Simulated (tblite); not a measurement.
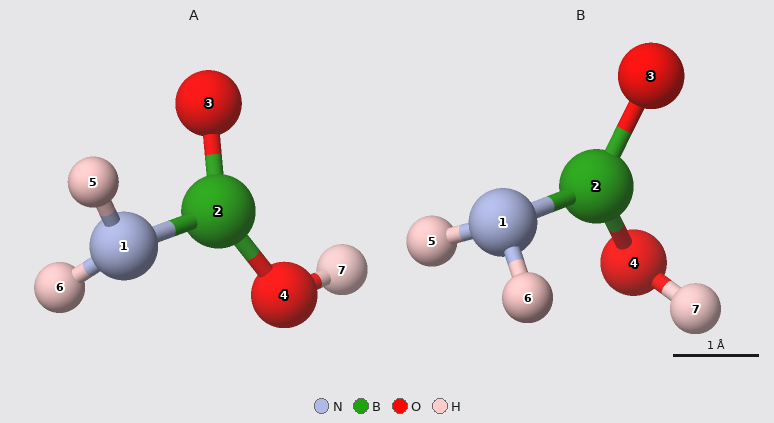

Two geometries of BNH$_{3}$O$_{2}$ (multiplicity 2), drawn at one scale. One is the start of a relaxation, the other its converged end. Style: ball-and-stick. Shown at a tilt.

Computed with GFN2-xTB geometry optimisation, gas phase (tblite 0.8.0). 

**Which geometry has the lower energy?**

Structure A is the relaxed one. The energy falls by 153.1 kJ/mol in 80 geometry steps. The largest move after the best rigid fit is that of H5, 1.44 Å. By element the largest moves are H 1.44 Å, O 0.82 Å, B 0.31 Å, N 0.29 Å. Near-neighbour distances that change, for instance: B2–O3 1.459 → 1.287 Å, B2–O4 1.462 → 1.349 Å, O4–H7 0.997 → 0.956 Å, N1–H5 1.040 → 1.010 Å. Bond angles that change, for instance: O3–B2–O4 119.3° → 136.5°, N1–B2–O3 120.6° → 106.4°, B2–O4–H7 104.7° → 114.4°. Groups turn about N1–B2 by about 135°, B2–O4 by about 90°. Cost: 0.22 s on 1 thread of Arm Neoverse V1, with other jobs on the host.
